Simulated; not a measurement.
**Si3Bi: a trial structure relaxed**

Where does Si3Bi go from the start given, RuBr3 type (P6_3/mcm, No. 193)?

Computed with an electronic-structure code (DFT PBE, scalar-relativistic, plane waves, PAW, unless a step's input says otherwise).

## (1) The structure to begin with

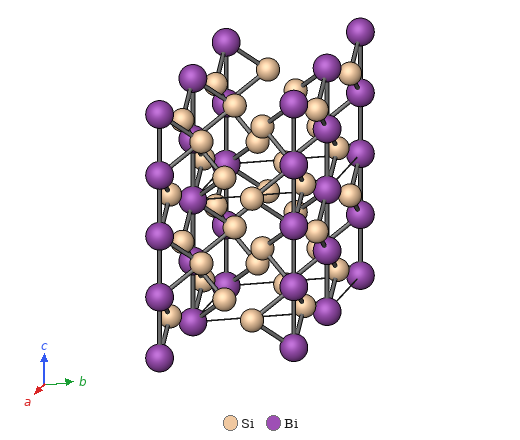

Start, viewed slightly off an axis; silicon light orange, bismuth purple. 2×1×2 cells are drawn. Atoms on the faces are drawn again on the opposite ones.

Structure file:

```
Si Bi
1.0
     5.87456    0.00000    0.00000
    -2.93728    5.08752    0.00000
     0.00000    0.00000    5.30706
Si Bi
6 2
Direct
  0.31150 0.31150 0.25000
  0.00000 0.31150 0.75000
  0.68850 0.00000 0.25000
  0.68850 0.68850 0.75000
  0.00000 0.68850 0.25000
  0.31150 0.00000 0.75000
  0.00000 0.00000 0.00000
  0.00000 0.00000 0.50000
```

## (2) Quick check of gap, pressure and forces

input.yaml reads:

```yaml
crystal:
  lattice:
    - [5.8745606202, 0.0, 0.0]
    - [-2.9372803101, 5.0875187331, 0.0]
    - [0.0, 0.0, 5.3070622216]
  atoms:
    - { symbol: Si, position: [0.3115, 0.3115, 0.25] }
    - { symbol: Si, position: [0.0, 0.3115, 0.75] }
    - { symbol: Si, position: [0.6885, 0.0, 0.25] }
    - { symbol: Si, position: [0.6885, 0.6885, 0.75] }
    - { symbol: Si, position: [0.0, 0.6885, 0.25] }
    - { symbol: Si, position: [0.3115, 0.0, 0.75] }
    - { symbol: Bi, position: [0.0, 0.0, 0.0] }
    - { symbol: Bi, position: [0.0, 0.0, 0.5] }
basis:
  ecutwfc: 420
kpoints:
  mp_grid: { grid: [6, 6, 4] }
hamiltonian:
  xc: pbe
scf:
  occupations: { method: gaussian, width: 0.1 }
  lower_state_search: "off"
output:
  forces: true
  stress: true
  eigenvalues: true
```

Command:

```
$ dft run input.yaml --threads 1 --pin off --max-ram 2560MiB --backend cpu --events-out ev --progress --plain --runs-dir out
```

Log, shortened:

```text
Warning: RAYON_NUM_THREADS=1 ignored (pool sized by the plan → 1); use --threads N
[...]
Pseudopotentials: kind: paw
Pseudopotential: Si, paw, valence charge 4, recommended cutoff 420 eV (normal), Si.paw
Pseudopotential: Bi, paw, valence charge 15, recommended cutoff 420 eV (normal), Bi.paw
Functional definition: PBE
[...]
Crystal: 8 atoms, lattice volume = 158.612 Å³
Basis set: ecut = 420 eV, 3149 PW (Γ), exchange–correlation on 80×80×72 points (8 copies of the dense FFT grid, shifted against one another)
Bands: 35, of which v1, the nominal top of the filled ones, is band 27 counted from 1 (26 counted from 0)
Symmetry: 24 space group operations
Space group: P63/mcm (ITA 193), of the structure as read, at distance tolerance 5.4e-5 Å
[...]
Entropy (-TS):   -0.029045 eV (-3.631 meV/atom)
Fermi energy:    10.135562 eV
[...]
--- Forces (eV/Å), atoms counted from 1 ---
  atom   1  Si     5.68745557     9.85096201     0.00000000
  atom   2  Si    -5.68745557     9.85096201     0.00000000
  atom   3  Si   -11.37491114     0.00000000     0.00000000
  atom   4  Si    -5.68745557    -9.85096201     0.00000000
  atom   5  Si     5.68745557    -9.85096201     0.00000000
  atom   6  Si    11.37491114     0.00000000     0.00000000
  atom   7  Bi     0.00000000     0.00000000     0.00000000
  atom   8  Bi     0.00000000    -0.00000000     0.00000000
[...]
--- Stress (GPa, compression-positive) ---
       55.522737       0.000000       0.000000
       -0.000000      55.522737       0.000000
        0.000000       0.000000     101.750502
  P = ⅓ Tr σ = 70.9320 GPa (709.320 kbar)
--- Band table (eV; the first three rows and the last of 21) ---
[...]
```

Wall time 6.7 s (1 thread of Arm Neoverse V2, shared host); peak memory 0.41 GiB.

The probe gives pressure 70.9 GPa, largest force 11.37 eV/Å, gap on this mesh none (metal). With stress or forces this large, a rough relaxation on a coarse mesh goes ahead of the careful one.

## (3) Rough relaxation on the coarse mesh

Edit input.yaml of step 2 so:

```diff
@@ -17,3 +17,3 @@
 kpoints:
-  mp_grid: { grid: [6, 6, 4] }
+  mp_grid: { grid: [3, 3, 4] }
 hamiltonian:
@@ -27 +27,6 @@
   eigenvalues: true
+relax:
+  adjacent_minimum: "off"
+  f_tol: 0.04
+  max_steps: 70
+  cell: { stress_tol: 0.4 }
```

Command:

```
$ dft run input.yaml --threads 1 --pin off --max-ram 2560MiB --backend cpu --events-out ev --progress --plain --runs-dir out
```

Log:

```text
Warning: RAYON_NUM_THREADS=1 ignored (pool sized by the plan → 1); use --threads N
Engine: dft, aarch64-unknown-linux-gnu
[... 4 set-up lines as earlier in the session ...]
  parameter kappa = 0.804
  parameter beta = 0.06672455060314922
  exchange = pbe_x(kappa = kappa, mu = beta*pi^2/3)
  correlation = pbe_c(beta = beta)
Crystal: 8 atoms, lattice volume = 158.612 Å³
Basis set: ecut = 420 eV, 3149 PW (Γ), exchange–correlation on 80×80×72 points (8 copies of the dense FFT grid, shifted against one another)
Bands: 35, of which v1, the nominal top of the filled ones, is band 27 counted from 1 (26 counted from 0)
[... 2 set-up lines as earlier in the session ...]
k-points: 9 of 36
Non-local potential: Si, projectors of the file, l = 0: 2, l = 1: 2, l = 2: 2
Non-local potential: Bi, projectors of the file, l = 0: 2, l = 1: 2, l = 2: 2, l = 3: 2
PAW form: soft (Blöchl's): semilocal exchange-correlation on the pseudo side does not see the compensation charge
PAW one-centre angular grid: Si, 110 points (default); XC on 64 Gauss nodes
PAW one-centre angular grid: Bi, 590 points (default); XC on 64 Gauss nodes
Initial density: superposition of atomic densities (neutral atoms: chi_scale 0, normalization atom), corrected by the library's trained network
Initial wavefunctions: pseudopotential atomic-orbital guess
Functional: x = pbe(κ = 0.804, μ = 0.2195149727645171), c = pbe(β = 0.06672455060314922)
SCF iter   1: F=—  HF=-28575.876498 eV  |F-HF|=—  |Δ(HF+E_count)|=         —  Δρ=5.85e-3  dr2=1.98e-1  ethr=1.77e-3  ⟨swp⟩=10.7  Hψ=1881  notcnv=0
preconditioner: auto → Resta (q_TF=auto, 2.280 Å⁻¹)  ε∞=6.7  [insulator: Δε(μ)=0.118 eV  Ē_g=6.921 eV  σ=0.100 eV  W_gap=0.59  n_scr=26 (ndim 8)  ℏωp=16.5 eV  f_vac=0.000  D(μ)=5.96/eV (n_scr^D=46)  ε∞_Penn≈6.7]
SCF iter   2: F=—  HF=-28575.838364 eV  |F-HF|=—  |Δ(HF+E_count)|=   3.81e-2  Δρ=2.67e-3  dr2=3.50e-2  ethr=3.66e-4  ⟨swp⟩=1.0  Hψ=387  notcnv=0
SCF iter   3: F=—  HF=-28575.832416 eV  |F-HF|=—  |Δ(HF+E_count)|=   5.95e-3  Δρ=5.42e-4  dr2=4.77e-4  ethr=6.48e-5  ⟨swp⟩=2.0  Hψ=403  notcnv=0
SCF iter   4: F=—  HF=-28575.832537 eV  |F-HF|=—  |Δ(HF+E_count)|=   1.21e-4  Δρ=1.83e-4  dr2=7.42e-5  ethr=8.83e-7  ⟨swp⟩=2.0  Hψ=449  notcnv=0
SCF iter   5: F=—  HF=-28575.832645 eV  |F-HF|=—  |Δ(HF+E_count)|=   1.08e-4  Δρ=2.34e-5  dr2=9.15e-7  ethr=1.37e-7  ⟨swp⟩=2.1  Hψ=420  notcnv=0  defer=4
SCF iter   6: F=-28575.832646 eV  HF=-28575.832646 eV  |F-HF|=4.88e-8  |Δ(HF+E_count)|=   4.27e-7  Δρ=5.69e-6  dr2=9.74e-8  ethr=1.85e-10  ⟨swp⟩=12.3  Hψ=1767  notcnv=0
SCF 1 converged in 6 iterations: F = -28575.832646 eV  dr2 = 9.74e-8
relax step   1: F+E_penalty+E_count = -28575.83264553 eV  Δ(F+E_penalty+E_count) = +0.000e0 eV  max|allowed force component| = 1.132e1 eV/Å  Δτ_max = 0.0000 Å  P = +71.596 GPa  Ω = 158.612 Å³  (6 SCF iters, dr2 threshold 1.00e-7 eV, accepted)
Crystal: 8 atoms, lattice volume = 173.903 Å³
Basis set: ecut = 420 eV, 3409 PW (Γ), exchange–correlation on 80×80×72 points (8 copies of the dense FFT grid, shifted against one another)
Initial density: handed on by an earlier stage of this run
Initial wavefunctions: those handed on with the density
iter 1 solved again at ethr=1.19e-3 eV; its pass at ethr=3.10e-3 eV (dr2=6.44e-1 eV) is discarded
SCF iter   1: F=—  HF=-28588.435090 eV  |F-HF|=—  |Δ(HF+E_count)|=         —  Δρ=1.25e-2  dr2=6.38e-1  ethr=1.19e-3  ⟨swp⟩=1.0  Hψ=1896  notcnv=0
preconditioner: auto → Kerker (q_TF=auto, 2.245 Å⁻¹)  [metal: Δε(μ)=0.085 eV  Ē_g=7.096 eV  σ=0.100 eV  W_gap=0.43  n_scr=26 (ndim 8)  ℏωp=16.4 eV  f_vac=0.000  D(μ)=10.58/eV (n_scr^D=106)]
SCF iter   2: F=—  HF=-28588.309478 eV  |F-HF|=—  |Δ(HF+E_count)|=   1.26e-1  Δρ=6.95e-3  dr2=1.91e-1  ethr=1.18e-3  ⟨swp⟩=1.0  Hψ=315  notcnv=0
SCF iter   3: F=—  HF=-28588.262299 eV  |F-HF|=—  |Δ(HF+E_count)|=   4.72e-2  Δρ=1.18e-3  dr2=2.99e-3  ethr=3.54e-4  ⟨swp⟩=2.4  Hψ=501  notcnv=0
SCF iter   4: F=—  HF=-28588.262694 eV  |F-HF|=—  |Δ(HF+E_count)|=   3.95e-4  Δρ=3.37e-4  dr2=3.03e-4  ethr=5.53e-6  ⟨swp⟩=2.4  Hψ=545  notcnv=0
SCF iter   5: F=—  HF=-28588.262843 eV  |F-HF|=—  |Δ(HF+E_count)|=   1.49e-4  Δρ=9.59e-5  dr2=2.64e-5  ethr=5.60e-7  ⟨swp⟩=2.4  Hψ=543  notcnv=0
SCF iter   6: F=—  HF=-28588.262850 eV  |F-HF|=—  |Δ(HF+E_count)|=   7.03e-6  Δρ=2.94e-5  dr2=2.15e-6  ethr=4.89e-8  ⟨swp⟩=2.0  Hψ=405  notcnv=0
SCF iter   7: F=-28588.262851 eV  HF=-28588.262851 eV  |F-HF|=3.41e-8  |Δ(HF+E_count)|=   9.42e-7  Δρ=6.76e-6  dr2=8.42e-8  ethr=1.48e-9  ⟨swp⟩=7.3  Hψ=1455  notcnv=0
SCF 2 converged in 7 iterations: F = -28588.262851 eV  dr2 = 8.42e-8
relax step   2: F+E_penalty+E_count = -28588.26285140 eV  Δ(F+E_penalty+E_count) = -1.243e1 eV  max|allowed force component| = 6.138e0 eV/Å  Δτ_max = 0.1391 Å  P = +32.605 GPa  Ω = 173.903 Å³  energy of the carried Pulay correction = -4.975e-3 eV  (7 SCF iters, dr2 threshold 8.00e-7 eV, accepted)
Crystal: 8 atoms, lattice volume = 180.488 Å³
Basis set: ecut = 420 eV, 3529 PW (Γ), exchange–correlation on 80×80×72 points (8 copies of the dense FFT grid, shifted against one another)
iter 1 solved again at ethr=7.05e-4 eV; its pass at ethr=3.10e-3 eV (dr2=3.80e-1 eV) is discarded
SCF iter   1: F=—  HF=-28594.964934 eV  |F-HF|=—  |Δ(HF+E_count)|=         —  Δρ=8.79e-3  dr2=3.76e-1  ethr=7.05e-4  ⟨swp⟩=1.0  Hψ=1753  notcnv=0
preconditioner: auto → Kerker (q_TF=auto, 2.231 Å⁻¹)  [metal: Δε(μ)=0.048 eV  Ē_g=6.856 eV  σ=0.100 eV  W_gap=0.26  n_scr=26 (ndim 8)  ℏωp=16.1 eV  f_vac=0.000  D(μ)=11.94/eV (n_scr^D=132)]
SCF iter   2: F=—  HF=-28594.901972 eV  |F-HF|=—  |Δ(HF+E_count)|=   6.30e-2  Δρ=5.56e-3  dr2=1.63e-1  ethr=6.97e-4  ⟨swp⟩=1.0  Hψ=315  notcnv=0
SCF iter   3: F=—  HF=-28594.861961 eV  |F-HF|=—  |Δ(HF+E_count)|=   4.00e-2  Δρ=9.88e-4  dr2=2.05e-3  ethr=3.01e-4  ⟨swp⟩=2.6  Hψ=492  notcnv=0
SCF iter   4: F=—  HF=-28594.862206 eV  |F-HF|=—  |Δ(HF+E_count)|=   2.45e-4  Δρ=2.49e-4  dr2=2.47e-4  ethr=3.80e-6  ⟨swp⟩=2.3  Hψ=526  notcnv=0
SCF iter   5: F=—  HF=-28594.862345 eV  |F-HF|=—  |Δ(HF+E_count)|=   1.39e-4  Δρ=7.06e-5  dr2=1.44e-5  ethr=4.58e-7  ⟨swp⟩=2.4  Hψ=500  notcnv=0
SCF iter   6: F=—  HF=-28594.862349 eV  |F-HF|=—  |Δ(HF+E_count)|=   4.04e-6  Δρ=2.29e-5  dr2=1.40e-6  ethr=2.66e-8  ⟨swp⟩=2.2  Hψ=426  notcnv=0
SCF iter   7: F=-28594.862349 eV  HF=-28594.862349 eV  |F-HF|=7.10e-9  |Δ(HF+E_count)|=   4.78e-7  Δρ=5.18e-6  dr2=4.50e-8  ethr=1.48e-9  ⟨swp⟩=8.3  Hψ=1541  notcnv=0
SCF 3 converged in 7 iterations: F = -28594.862349 eV  dr2 = 4.50e-8
relax step   3: F+E_penalty+E_count = -28594.86234941 eV  Δ(F+E_penalty+E_count) = -6.599e0 eV  max|allowed force component| = 3.568e0 eV/Å  Δτ_max = 0.1944 Å  P = +12.480 GPa  Ω = 180.488 Å³  energy of the carried Pulay correction = -6.980e-3 eV  (7 SCF iters, dr2 threshold 8.00e-7 eV, accepted)
[... 11 lines left out ...]
relax step   4: F+E_penalty+E_count = -28598.18094226 eV  Δ(F+E_penalty+E_count) = -3.319e0 eV  max|allowed force component| = 2.156e0 eV/Å  Δτ_max = 0.1945 Å  P = +4.164 GPa  Ω = 178.765 Å³  energy of the carried Pulay correction = -6.463e-3 eV  (6 SCF iters, dr2 threshold 8.00e-7 eV, accepted)
[... 10 lines left out ...]
relax step   5: F+E_penalty+E_count = -28600.20911445 eV  Δ(F+E_penalty+E_count) = -2.028e0 eV  max|allowed force component| = 1.078e0 eV/Å  Δτ_max = 0.1918 Å  P = +0.918 GPa  Ω = 170.847 Å³  energy of the carried Pulay correction = -4.017e-3 eV  (5 SCF iters, dr2 threshold 8.00e-7 eV, accepted)
[... 12 lines left out ...]
relax step   6: F+E_penalty+E_count = -28602.12802747 eV  Δ(F+E_penalty+E_count) = -1.919e0 eV  max|allowed force component| = 5.743e-1 eV/Å  Δτ_max = 0.1709 Å  P = -1.126 GPa  Ω = 165.349 Å³  energy of the carried Pulay correction = -2.250e-3 eV  (6 SCF iters, dr2 threshold 8.00e-7 eV, accepted)
[... 11 lines left out ...]
relax step   7: F+E_penalty+E_count = -28602.90370002 eV  Δ(F+E_penalty+E_count) = -7.757e-1 eV  max|allowed force component| = 2.992e-1 eV/Å  Δτ_max = 0.1072 Å  P = +0.661 GPa  Ω = 159.255 Å³  energy of the carried Pulay correction = -2.189e-4 eV  (6 SCF iters, dr2 threshold 8.00e-7 eV, accepted)
[... 10 lines left out ...]
relax step   8: F+E_penalty+E_count = -28602.96279654 eV  Δ(F+E_penalty+E_count) = -5.910e-2 eV  max|allowed force component| = 1.698e-1 eV/Å  Δτ_max = 0.0491 Å  P = +1.677 GPa  Ω = 157.236 Å³  energy of the carried Pulay correction = +4.713e-4 eV  (5 SCF iters, dr2 threshold 8.00e-7 eV, accepted)
[... 10 lines left out ...]
relax step   9: F+E_penalty+E_count = -28603.00627470 eV  Δ(F+E_penalty+E_count) = -4.348e-2 eV  max|allowed force component| = 1.542e-3 eV/Å  Δτ_max = 0.0599 Å  P = -0.041 GPa  Ω = 160.673 Å³  energy of the carried Pulay correction = -6.982e-4 eV  (5 SCF iters, dr2 threshold 8.00e-7 eV, accepted)
Basis set: ecut = 420 eV, 3099 PW (Γ), exchange–correlation on 80×80×90 points (8 copies of the dense FFT grid, shifted against one another)
Initial wavefunctions: pseudopotential atomic-orbital guess (no wavefunctions were taken with the density)
iter 1 solved again at ethr=4.30e-7 eV; its pass at ethr=3.10e-3 eV (dr2=2.32e-4 eV) is discarded
SCF iter   1: F=—  HF=-28603.023799 eV  |F-HF|=—  |Δ(HF+E_count)|=         —  Δρ=8.47e-4  dr2=4.78e-5  ethr=4.30e-7  ⟨swp⟩=3.3  Hψ=2294  notcnv=0
preconditioner: auto → Kerker (q_TF=auto, 2.275 Å⁻¹)  [metal: Δε(μ)=0.135 eV  Ē_g=7.315 eV  σ=0.100 eV  W_gap=0.50  n_scr=22 (ndim 8)  ℏωp=17.1 eV  f_vac=0.000  D(μ)=4.02/eV (n_scr^D=22)]
SCF iter   2: F=—  HF=-28603.025596 eV  |F-HF|=—  |Δ(HF+E_count)|=   1.80e-3  Δρ=4.31e-4  dr2=1.21e-5  ethr=8.84e-8  ⟨swp⟩=2.3  Hψ=558  notcnv=0
SCF iter   3: F=—  HF=-28603.026264 eV  |F-HF|=—  |Δ(HF+E_count)|=   6.67e-4  Δρ=1.39e-5  dr2=5.63e-8  ethr=2.24e-8  ⟨swp⟩=2.0  Hψ=518  notcnv=0
SCF iter   4: F=—  HF=-28603.026302 eV  |F-HF|=—  |Δ(HF+E_count)|=   3.77e-5  Δρ=2.30e-6  dr2=4.78e-9  ethr=9.48e-12  ⟨swp⟩=7.6  Hψ=1494  notcnv=0
SCF iter   5: F=-28603.026302 eV  HF=-28603.026302 eV  |F-HF|=5.09e-11  |Δ(HF+E_count)|=   7.19e-9  Δρ=2.69e-7  dr2=7.29e-11  ethr=8.85e-12  ⟨swp⟩=3.0  Hψ=1228  notcnv=0
SCF 10 converged in 5 iterations: F = -28603.026302 eV  dr2 = 7.29e-11
relax step  10: F+E_penalty+E_count = -28603.02630161 eV  Δ(F+E_penalty+E_count) = -2.003e-2 eV  max|allowed force component| = 1.548e-3 eV/Å  Δτ_max = 0.0000 Å  P = +0.108 GPa  Ω = 160.673 Å³  stress off target by 1.22e-1 GPa  SCF on the basis re-selected at this cell (its energy is not comparable with the rows above)  (5 SCF iters)
basis re-selected at this cell: Δ(F+E_penalty+E_count) = -2.003e-2 eV, ΔP = +0.148 GPa vs the last step (what re-selecting the basis moved, of the pressure what is left beyond the Pulay correction that the steps carried, after the strain that the cell walked since its last selection, with what the two solves' SCF thresholds leave and, on support functions, any second-order correction that the steps lacked; it is no measure of the basis error at this ecutwfc). The dense FFT grid was sized anew with the basis: this SCF ran on 40×40×45 points, the steps before it on 40×40×36, so part of this shift can come from that change (see relax.cell in the input reference). This SCF's stress stands 1.22e-1 GPa from its target on what of the cell is left free (relax.cell.stress_tol is 4.00e-1 GPa) and its largest allowed force component is 1.55e-3 eV/Å (relax.f_tol is 4.00e-2 eV/Å): within both
SCF converged after 5 iterations
Free energy (F): -28603.026302 eV
Harris-Foulkes:  -28603.026302 eV  (|F-HF|=5.09e-11)
Internal energy: -28603.006224 eV  (E = F + TS)
E sigma→0 (E₀):  -28603.016263 eV
Entropy (-TS):   -0.020077 eV (-2.510 meV/atom)
Fermi energy:    10.106146 eV
--- Per-component energies (eV) ---
  E_band       = -105.308916
  E_kinetic    = 835.215818
  E_local      = -3519.500505  (includes V_loc(G=0)·N_el)
  E_nonlocal   = 1277.916574
  E_hartree    = 1226.340596
  E_xc         = -633.509539
  E_vxc        = -568.295960  (∫ρ·V_xc dr)
  E_paw        = -24398.716794  (= ΣΔE_a)
  E_vpaw       = -583.324909  (= ΣTr[D̂ρ^β])
  E_aug_tail   = -0.000839  (compensation charges beyond the density's cutoff)
  E_ewald      = -3390.751537
  E_smearing   = -0.020077  (= −TS)
  E_closure    = 0.000000  (closes the sum)
  Σ components = -28603.026302   (vs F -28603.026302, Δ=0.00e0)
--- Forces (eV/Å), atoms counted from 1 ---
  atom   1  Si     0.00077409     0.00134076     0.00000000
  atom   2  Si    -0.00077409     0.00134076     0.00000000
  atom   3  Si    -0.00154818     0.00000000     0.00000000
  atom   4  Si    -0.00077409    -0.00134076     0.00000000
  atom   5  Si     0.00077409    -0.00134076     0.00000000
  atom   6  Si     0.00154818    -0.00000000     0.00000000
  atom   7  Bi    -0.00000000    -0.00000000     0.00000000
  atom   8  Bi    -0.00000000     0.00000000     0.00000000
  max |Σ_I F_I| component: 2.17e-19 eV/Å
--- Stress (GPa, compression-positive) ---
        0.121830      -0.000000       0.000000
       -0.000000       0.121830       0.000000
        0.000000       0.000000       0.079109
  P = ⅓ Tr σ = 0.1076 GPa (1.076 kbar)
--- Band table (eV; the first three rows and the last of 9) ---
  k-point 0: bands = ["-13.4773", "-13.3248", "-13.3248", "-13.2436", "-13.2436", "-13.2239", "-13.2239", "-13.1716", "-13.1716", "-13.0569", "-3.8156", "-0.4342", "0.2882", "1.5110", "4.0101", "4.0101", "4.3270", "4.3270", "4.8348", "6.2684", "6.2684", "6.3568", "6.8710", "6.8883", "7.8856", "7.8856", "8.7287", "8.7287", "9.1105", "9.1105", "11.4612", "12.2609", "14.7602", "15.1095", "15.1095"]
  k-point 1: bands = ["-13.4161", "-13.3027", "-13.3027", "-13.2407", "-13.2407", "-13.2268", "-13.2268", "-13.1944", "-13.1944", "-13.1189", "-3.5745", "-1.6719", "1.4355", "1.6377", "4.2111", "4.2111", "4.5884", "4.5884", "5.0003", "5.6651", "5.6651", "5.9804", "6.0463", "6.5837", "6.5837", "8.8940", "9.4631", "10.1015", "10.1015", "10.3934", "10.3934", "13.0097", "14.4181", "14.4181", "14.5464"]
  k-point 2: bands = ["-13.2679", "-13.2679", "-13.2490", "-13.2490", "-13.2490", "-13.2490", "-13.2337", "-13.2337", "-13.2337", "-13.2337", "-2.8514", "-2.8514", "1.8600", "1.8600", "4.7959", "4.7959", "4.7959", "4.7959", "5.3566", "5.3566", "5.3566", "5.3566", "5.4582", "5.4582", "7.0256", "7.0256", "11.5806", "11.5806", "12.1044", "12.1044", "12.1044", "12.1044", "12.6330", "12.6330", "12.6330"]
  k-point 8: bands = ["-13.2670", "-13.2670", "-13.2499", "-13.2499", "-13.2499", "-13.2499", "-13.2325", "-13.2325", "-13.2325", "-13.2325", "-2.0550", "-2.0550", "0.8226", "0.8226", "0.8226", "0.8226", "5.1203", "5.1203", "7.2958", "7.2958", "7.2958", "7.2958", "8.1142", "8.1142", "9.1099", "9.1099", "9.1099", "9.1099", "12.7213", "12.7213", "12.7213", "12.7213", "12.8271", "12.8271", "13.3908"]
--- Relaxed structure (9 steps of the walk, 9 accepted, 1 SCFs on fresh bases) ---
  F+E_penalty+E_count = -28603.02630161 eV   max|allowed force component| = 1.548e-3 eV/Å   (the final SCF, on the basis selected at the relaxed cell)
  cell:  # Å, volume = 160.6727 Å³
    - [5.445581581207215, 1.1147292742378646e-33, 0.0]
    - [-2.7227907906036073, 4.7160119877060795, 0.0]
    - [0.0, 0.0, 6.256378882646176]
  atoms:
    - { symbol: Si, position: [0.4999001229274942, 0.4999001229274942, 0.24999999999999997] }
    - { symbol: Si, position: [2.7755575615628914e-17, 0.4999001229274942, 0.75] }
    - { symbol: Si, position: [0.5000998770725058, -3.750739650642218e-18, 0.24999999999999997] }
    - { symbol: Si, position: [0.5000998770725058, 0.5000998770725057, 0.75] }
    - { symbol: Si, position: [-5.551115123125783e-17, 0.5000998770725057, 0.24999999999999997] }
    - { symbol: Si, position: [0.4999001229274943, -3.750739650642218e-18, 0.75] }
    - { symbol: Bi, position: [-2.7612523218041275e-18, -3.750739650642218e-18, -1.2531371522542942e-34] }
    - { symbol: Bi, position: [-2.7612523218041275e-18, -3.750739650642218e-18, 0.49999999999999994] }
```

It took 31 s on 1 thread of Arm Neoverse V2, shared host; peak memory 0.4 GiB.

The steps of the relaxation:

| step | energy from step 1 (eV/cell) | largest force component (eV/Å) | pressure (GPa) | volume (Å³) |
| --- | --- | --- | --- | --- |
| 1 | 0.0000 | 11.3219 | 71.60 | 158.61 |
| 2 | -12.4302 | 6.1380 | 32.61 | 173.90 |
| 3 | -19.0297 | 3.5682 | 12.48 | 180.49 |
| 4 | -22.3483 | 2.1555 | 4.16 | 178.76 |
| 5 | -24.3765 | 1.0777 | 0.92 | 170.85 |
| 6 | -26.2954 | 0.5743 | -1.13 | 165.35 |
| 7 | -27.0711 | 0.2992 | 0.66 | 159.26 |
| 8 | -27.1302 | 0.1698 | 1.68 | 157.24 |
| 9 | -27.1736 | 0.0015 | -0.04 | 160.67 |
| 10 | -27.1937 | 0.0015 | 0.11 | 160.67 |

Step 1 is the start. Step 10 repeats the geometry before it on a plane-wave basis chosen anew for that cell, so its energy need not be comparable with the rows above.

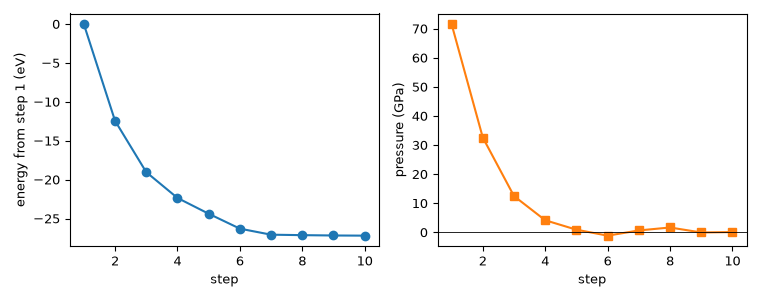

Energy and pressure along the relaxation.

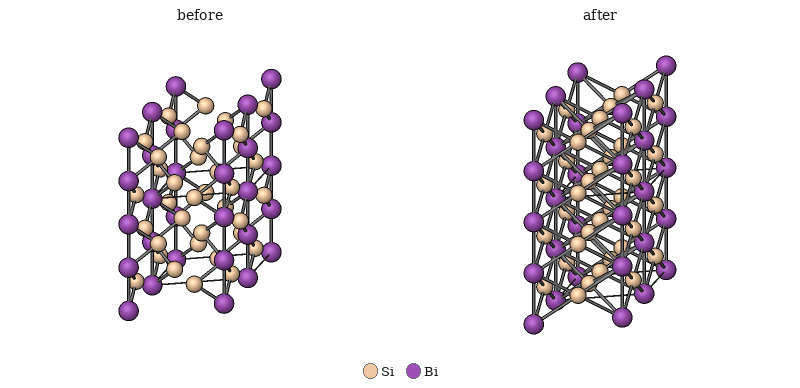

The structure before (left) and after (right) the relaxation, drawn at the same scale.

|  | before | after | change |
| --- | --- | --- | --- |
| a (Å) | 5.875 | 5.446 | -7.3 % |
| b (Å) | 5.875 | 5.446 | -7.3 % |
| c (Å) | 5.307 | 6.256 | +17.9 % |
| volume (Å³/atom) | 19.83 | 20.08 | +1.3 % |
| shortest distance (Å) | 2.260 | 2.723 | +20.5 % |
| space group (0.01 Å) | P6_3/mcm | P6/mmm | changed |

Forces and stress were held to the start's 24 operations: a distortion of lower symmetry was not tested.

[end of part 1 of 3]
